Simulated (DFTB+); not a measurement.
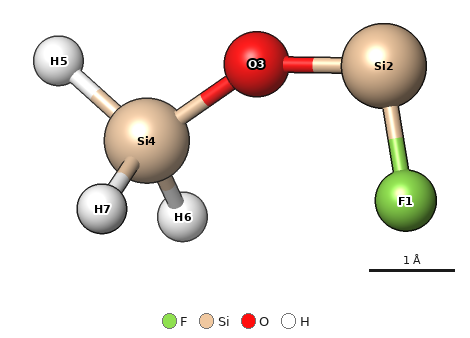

*The input geometry (ball-and-stick view, seen at a tilt; atoms are numbered from 1 in the order of the input).*

Bond lengths as drawn: F–Si 1.62 Å, H–Si 1.48 Å and O–Si 1.63 to 1.66 Å.

Geometry relaxation, with input and output: Si$_{2}$H$_{3}$OF (part 1 of 3)

- system: Si$_{2}$H$_{3}$OF, SMILES F[Si]O[SiH3]
- method: GFN1-xTB, R-SCC, dispersion built in (DFTB+ 25.1)

The geometry comes from this level: PBE0-D4/def2-TZVP.

## Input (dftb_in.hsd)
```
Geometry = xyzFormat {
  <<< "geo.xyz"
}

Driver = GeometryOptimisation {
  Optimiser = LBFGS {}
  MaxSteps = 100
  Convergence {
    GradElem = 0.001
  }
  AppendGeometries = Yes
}

Hamiltonian = xTB {
  Method = "GFN1-xTB"
}

Analysis {
  PrintForces = Yes
}

Options {
  WriteResultsTag = Yes
}

ParserOptions {
  ParserVersion = 14
}
```

## File geo.xyz
```
7

F      0.639300    -1.829500     1.608700
Si    -0.428700    -2.165500     0.441500
O     -0.538300    -0.736500    -0.334600
Si    -0.025600     0.837100    -0.406700
H     -0.705100     1.480700    -1.555500
H     -0.385700     1.537800     0.850000
H      1.444000     0.875800    -0.603300
```

Hardware: 1 thread of Intel Xeon (Granite Rapids), 160 GiB of memory available, shared host.

Command:
```bash
dftb+ > run.log
```

## Log
```
|  DFTB+ development version (commit: a23bfb2)

Reading input file 'dftb_in.hsd'
Parser version: 14

--------------------------------------------------------------------------------

Processed input in HSD format written to 'dftb_pin.hsd'

Starting initialization...
--------------------------------------------------------------------------------
OpenMP threads:              1
Chosen random seed:          486180186
Current stacksize:           unlimited
Mode:                        Geometry optimisation relaxation
Self consistent charges:     Yes
SCC-tolerance:                 0.100000E-04
Max. scc iterations:                    100
Shell resolved Hubbard:      Yes
Spin polarisation:           No
Nr. of up electrons:            12.000000
Nr. of down electrons:          12.000000
Periodic boundaries:         No
Electronic solver:           Relatively robust
Mixer:                       Broyden mixer
Mixing parameter:                  0.200000
Nr. of chrg. vec. in memory:            100
Max. SCC-cycles:                        100
Max. nr. of geometry steps:             100
tblite library version:      0.3.0
-> parametrization:          GFN1-xTB
-> repulsion:                Yes
-> dispersion:               Yes
-> halogen bonding:          Yes
-> electrostatics:           Yes
   -> isotropic:             Yes
   -> anisotropic:           No
   -> third-order:           Yes
Electronic temperature:              0.950045E-03 H      0.258520E-01 eV
Initial charges:             Set automatically (system chrg:   0.000E+00)
Included shells:             F:  s, p
                            Si:  s, p, d
                             O:  s, p
                             H:  s, s2
Extra options:
                             Mulliken analysis
                             Force calculation
Force type                   original

--------------------------------------------------------------------------------

***  Geometry step: 0

 iSCC Total electronic   Diff electronic      SCC error
    1   -0.15245344E+02    0.00000000E+00    0.12179868E+01
    2   -0.15359949E+02   -0.15245344E+02    0.85191210E+00
    3   -0.15364214E+02   -0.11460452E+00    0.39852170E+00
    4   -0.15317375E+02   -0.42657636E-02    0.69405493E+00
    5   -0.15419214E+02    0.46839382E-01    0.91192333E-01
    6   -0.15419140E+02   -0.10183871E+00    0.65439632E-01
    7   -0.15420739E+02    0.73625785E-04    0.11650204E-01
    8   -0.15420783E+02   -0.15988382E-02    0.46746212E-02
    9   -0.15420790E+02   -0.44023367E-04    0.75345926E-03
   10   -0.15420790E+02   -0.65819222E-05    0.44189901E-03
   11   -0.15420789E+02   -0.63055515E-07    0.95501835E-03
   12   -0.15420790E+02    0.31784505E-06    0.55906404E-03
   13   -0.15420790E+02   -0.22898760E-06    0.10488700E-03
   14   -0.15420790E+02   -0.10930602E-06    0.33585787E-04
   15   -0.15420790E+02   -0.33328469E-08    0.36138805E-06

Total Energy:                      -15.3599723788 H         -417.9661 eV
Extrapolated to 0K:                -15.3599723788 H         -417.9661 eV
Total Mermin free energy:          -15.3599723788 H         -417.9661 eV
Force related energy:              -15.3599723788 H         -417.9661 eV

total energy  -1.5359972E+01 H       energy change -1.5359972E+01 H
gradient norm  4.5973136E-02 H/a0    max. gradient  3.1272933E-02 H/a0
step length    0.0000000E+00 a0      max. step      0.0000000E+00 a0

--------------------------------------------------------------------------------

***  Geometry step: 1

 iSCC Total electronic   Diff electronic      SCC error
    1   -0.15421967E+02    0.00000000E+00    0.22666597E-01
    2   -0.15422008E+02   -0.11777543E-02    0.15466746E-01
    3   -0.15422019E+02   -0.40835015E-04    0.45546058E-02
    4   -0.15422021E+02   -0.11087591E-04    0.12351339E-02
    5   -0.15422022E+02   -0.16402823E-05    0.25532084E-03
    6   -0.15422022E+02   -0.47916850E-06    0.18334907E-03
    7   -0.15422022E+02   -0.15146252E-07    0.95096795E-04
    8   -0.15422022E+02   -0.30589327E-08    0.33588009E-05

Total Energy:                      -15.3615831074 H         -418.0099 eV
Extrapolated to 0K:                -15.3615831074 H         -418.0099 eV
Total Mermin free energy:          -15.3615831074 H         -418.0099 eV
Force related energy:              -15.3615831074 H         -418.0099 eV

total energy  -1.5361583E+01 H       energy change -1.6107287E-03 H
gradient norm  2.6470597E-02 H/a0    max. gradient  1.3662357E-02 H/a0
step length    4.5973136E-02 a0      max. step      3.1272933E-02 a0

--------------------------------------------------------------------------------

***  Geometry step: 2

 iSCC Total electronic   Diff electronic      SCC error
    1   -0.15424326E+02    0.00000000E+00    0.23377604E-01
    2   -0.15424376E+02   -0.23047155E-02    0.15864804E-01
    3   -0.15424389E+02   -0.50205687E-04    0.48378990E-02
    4   -0.15424391E+02   -0.13029528E-04    0.11829166E-02
    5   -0.15424392E+02   -0.18565972E-05    0.28504007E-03
    6   -0.15424392E+02   -0.52157292E-06    0.21220190E-03
    7   -0.15424392E+02   -0.95733697E-08    0.49895761E-04
    8   -0.15424392E+02   -0.74202866E-09    0.11353842E-04
    9   -0.15424392E+02   -0.62939876E-09    0.42274033E-05

Total Energy:                      -15.3626735679 H         -418.0396 eV
Extrapolated to 0K:                -15.3626735679 H         -418.0396 eV
Total Mermin free energy:          -15.3626735679 H         -418.0396 eV
Force related energy:              -15.3626735679 H         -418.0396 eV

total energy  -1.5362674E+01 H       energy change -1.0904604E-03 H
gradient norm  1.4331307E-02 H/a0    max. gradient  7.2883491E-03 H/a0
step length    6.6037106E-02 a0      max. step      3.6040339E-02 a0

--------------------------------------------------------------------------------

***  Geometry step: 3

 iSCC Total electronic   Diff electronic      SCC error
    1   -0.15425887E+02    0.00000000E+00    0.74596792E-02
    2   -0.15425892E+02   -0.14949806E-02    0.58299224E-02
    3   -0.15425893E+02   -0.48083470E-05    0.21799221E-02
    4   -0.15425893E+02   -0.11553579E-05    0.42003827E-03
    5   -0.15425893E+02   -0.19237175E-06    0.10704709E-03
    6   -0.15425893E+02   -0.23390211E-07    0.53394905E-04
    7   -0.15425893E+02   -0.62335559E-09    0.12829311E-04
    8   -0.15425893E+02   -0.12672885E-09    0.46941323E-05

Total Energy:                      -15.3629599829 H         -418.0474 eV
Extrapolated to 0K:                -15.3629599829 H         -418.0474 eV
Total Mermin free energy:          -15.3629599829 H         -418.0474 eV
Force related energy:              -15.3629599829 H         -418.0474 eV

total energy  -1.5362960E+01 H       energy change -2.8641499E-04 H
gradient norm  1.2566211E-02 H/a0    max. gradient  6.9274106E-03 H/a0
step length    3.4437615E-02 a0      max. step      1.5697102E-02 a0

--------------------------------------------------------------------------------

***  Geometry step: 4

 iSCC Total electronic   Diff electronic      SCC error
    1   -0.15427702E+02    0.00000000E+00    0.64583606E-02
    2   -0.15427704E+02   -0.18093652E-02    0.49141782E-02
    3   -0.15427705E+02   -0.20147894E-05    0.12572824E-02
    4   -0.15427705E+02   -0.59300732E-06    0.18126922E-03
    5   -0.15427705E+02   -0.14185192E-06    0.31262207E-04
    6   -0.15427705E+02   -0.27442866E-08    0.14836676E-04
    7   -0.15427705E+02   -0.71786133E-10    0.54263099E-05

Total Energy:                      -15.3632167442 H         -418.0544 eV
Extrapolated to 0K:                -15.3632167442 H         -418.0544 eV
Total Mermin free energy:          -15.3632167442 H         -418.0544 eV
Force related energy:              -15.3632167442 H         -418.0544 eV

total energy  -1.5363217E+01 H       energy change -2.5676129E-04 H
gradient norm  1.2045118E-02 H/a0    max. gradient  6.2178619E-03 H/a0
step length    3.9405574E-02 a0      max. step      1.6428111E-02 a0

--------------------------------------------------------------------------------

***  Geometry step: 5

 iSCC Total electronic   Diff electronic      SCC error
    1   -0.15429759E+02    0.00000000E+00    0.62479399E-02
    2   -0.15429764E+02   -0.20540896E-02    0.39530465E-02
    3   -0.15429765E+02   -0.44423206E-05    0.10683260E-02
    4   -0.15429765E+02   -0.12685899E-05    0.39602032E-03
    5   -0.15429765E+02   -0.15215393E-06    0.12793415E-03
    6   -0.15429765E+02   -0.20804002E-07    0.37901553E-04
    7   -0.15429765E+02   -0.10097718E-08    0.26560945E-04
    8   -0.15429765E+02   -0.12155610E-09    0.29324202E-05

Total Energy:                      -15.3634994903 H         -418.0621 eV
Extrapolated to 0K:                -15.3634994903 H         -418.0621 eV
Total Mermin free energy:          -15.3634994903 H         -418.0621 eV
Force related energy:              -15.3634994903 H         -418.0621 eV

total energy  -1.5363499E+01 H       energy change -2.8274613E-04 H
gradient norm  1.2822891E-02 H/a0    max. gradient  5.1379108E-03 H/a0
step length    4.9410039E-02 a0      max. step      2.4785523E-02 a0

--------------------------------------------------------------------------------

***  Geometry step: 6

 iSCC Total electronic   Diff electronic      SCC error
    1   -0.15432008E+02    0.00000000E+00    0.10104805E-01
    2   -0.15432022E+02   -0.22427680E-02    0.63442659E-02
    3   -0.15432025E+02   -0.13643272E-04    0.22866113E-02
    4   -0.15432025E+02   -0.32755564E-05    0.48679271E-03
    5   -0.15432025E+02   -0.13592492E-06    0.17910231E-03
    6   -0.15432025E+02   -0.76713432E-07    0.72075689E-04
    7   -0.15432025E+02   -0.10947456E-08    0.39333861E-04
    8   -0.15432025E+02   -0.29467984E-09    0.81881328E-05

Total Energy:                      -15.3638488067 H         -418.0716 eV
Extrapolated to 0K:                -15.3638488067 H         -418.0716 eV
Total Mermin free energy:          -15.3638488067 H         -418.0716 eV
Force related energy:              -15.3638488067 H         -418.0716 eV

total energy  -1.5363849E+01 H       energy change -3.4931642E-04 H
gradient norm  1.4531864E-02 H/a0    max. gradient  5.9330615E-03 H/a0
step length    7.0270781E-02 a0      max. step      3.7432373E-02 a0

--------------------------------------------------------------------------------

***  Geometry step: 7

 iSCC Total electronic   Diff electronic      SCC error
    1   -0.15433628E+02    0.00000000E+00    0.82609109E-02
    2   -0.15433644E+02   -0.16025306E-02    0.49704804E-02
    3   -0.15433647E+02   -0.16011499E-04    0.19994813E-02
    4   -0.15433647E+02   -0.33288649E-05    0.38436602E-03
    5   -0.15433647E+02   -0.41218277E-07    0.98196936E-04
    6   -0.15433647E+02   -0.51995514E-07    0.69444174E-04
    7   -0.15433647E+02   -0.45788440E-09    0.27426534E-04
    8   -0.15433647E+02    0.26357583E-10    0.64884692E-05

Total Energy:                      -15.3642176748 H         -418.0816 eV
Extrapolated to 0K:                -15.3642176748 H         -418.0816 eV
Total Mermin free energy:          -15.3642176748 H         -418.0816 eV
Force related energy:              -15.3642176748 H         -418.0816 eV

total energy  -1.5364218E+01 H       energy change -3.6886812E-04 H
gradient norm  1.5644761E-02 H/a0    max. gradient  6.2906428E-03 H/a0
step length    8.2482242E-02 a0      max. step      4.7303425E-02 a0

--------------------------------------------------------------------------------

***  Geometry step: 8

 iSCC Total electronic   Diff electronic      SCC error
    1   -0.15434471E+02    0.00000000E+00    0.79581320E-02
    2   -0.15434485E+02   -0.82353989E-03    0.30065799E-02
    3   -0.15434488E+02   -0.14652759E-04    0.15106604E-02
    4   -0.15434488E+02   -0.27876153E-05    0.24574009E-03
    5   -0.15434488E+02   -0.59181234E-07    0.71539192E-04
    6   -0.15434488E+02   -0.79656175E-08    0.33581484E-04
    7   -0.15434488E+02   -0.54105342E-09    0.15335593E-04
    8   -0.15434488E+02   -0.12536105E-09    0.29794824E-05

Total Energy:                      -15.3646758664 H         -418.0941 eV
Extrapolated to 0K:                -15.3646758664 H         -418.0941 eV
Total Mermin free energy:          -15.3646758664 H         -418.0941 eV
Force related energy:              -15.3646758664 H         -418.0941 eV

total energy  -1.5364676E+01 H       energy change -4.5819154E-04 H
gradient norm  1.6019755E-02 H/a0    max. gradient  7.8103498E-03 H/a0
step length    1.1251270E-01 a0      max. step      6.9014621E-02 a0

--------------------------------------------------------------------------------

***  Geometry step: 9

 iSCC Total electronic   Diff electronic      SCC error
    1   -0.15434012E+02    0.00000000E+00    0.80816084E-02
    2   -0.15434020E+02    0.47640550E-03    0.45483522E-02
    3   -0.15434022E+02   -0.82874832E-05    0.20350946E-02
    4   -0.15434022E+02   -0.19203638E-05    0.31208259E-03
    5   -0.15434022E+02   -0.15888588E-06    0.69933558E-04
    6   -0.15434022E+02   -0.69203558E-08    0.41373630E-04
    7   -0.15434022E+02   -0.80969542E-09    0.17231161E-04
    8   -0.15434022E+02   -0.13428370E-09    0.56740898E-05

Total Energy:                      -15.3652276593 H         -418.1091 eV
Extrapolated to 0K:                -15.3652276593 H         -418.1091 eV
Total Mermin free energy:          -15.3652276593 H         -418.1091 eV
Force related energy:              -15.3652276593 H         -418.1091 eV

total energy  -1.5365228E+01 H       energy change -5.5179291E-04 H
gradient norm  1.6976574E-02 H/a0    max. gradient  7.3118283E-03 H/a0
step length    1.5523351E-01 a0      max. step      9.9894029E-02 a0

--------------------------------------------------------------------------------

***  Geometry step: 10

 iSCC Total electronic   Diff electronic      SCC error
    1   -0.15431858E+02    0.00000000E+00    0.76528120E-02
    2   -0.15431864E+02    0.21636974E-02    0.56651026E-02
    3   -0.15431866E+02   -0.53199960E-05    0.13160862E-02
    4   -0.15431866E+02   -0.20024740E-05    0.35451242E-03
    5   -0.15431866E+02   -0.40750922E-06    0.16712955E-03
    6   -0.15431866E+02   -0.96738937E-08    0.70300440E-04
    7   -0.15431866E+02   -0.95301012E-09    0.32445226E-04
    8   -0.15431866E+02   -0.21012347E-09    0.38324694E-05

Total Energy:                      -15.3658070066 H         -418.1249 eV
Extrapolated to 0K:                -15.3658070066 H         -418.1249 eV
Total Mermin free energy:          -15.3658070066 H         -418.1249 eV
Force related energy:              -15.3658070066 H         -418.1249 eV

total energy  -1.5365807E+01 H       energy change -5.7934729E-04 H
gradient norm  1.7764892E-02 H/a0    max. gradient  8.4321699E-03 H/a0
step length    1.9071523E-01 a0      max. step      1.2720669E-01 a0

--------------------------------------------------------------------------------

***  Geometry step: 11
```

Run time: the DFTB+ run behind this (7 atoms in its input) needed 0.2 s of wall time on one thread of Intel Xeon 6975P-C (Granite Rapids). The machine was shared, so the time is rough.
